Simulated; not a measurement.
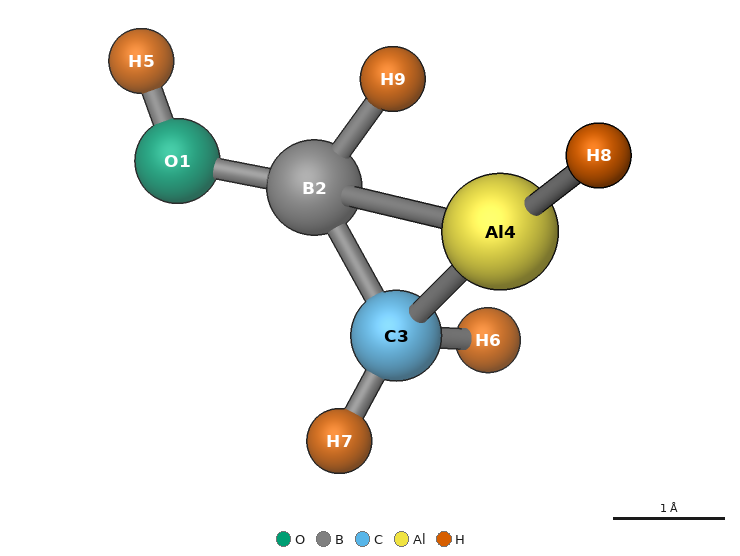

The view is orthographic, and the bar gives the scale. State: charge +1, singlet. Computed geometry: PBE0-D4/def2-TZVP optimisation. No frequency run is at hand to confirm it as a minimum.

Give an XYZ file in the frame of the picture: x to the right, y up, z towards the viewer, origin at the mean of the atomic positions.

```xyz
9
CH5AlBO
O   -1.76   0.55  -0.79
B   -0.52   0.31  -0.41
C    0.22  -1.04  -0.22
Al   1.16  -0.09   1.13
H   -2.09   1.45  -0.79
H    1.05  -1.08  -0.96
H   -0.30  -1.99  -0.19
H    2.05   0.60   2.21
H    0.19   1.29   0.02
```

Run time: the PBE0-D4/def2-TZVP run behind this (9 atoms in its input) took 25 s of wall time on 2 threads of Arm Neoverse V2. The host was shared, so the time is rough. The program was a development build.
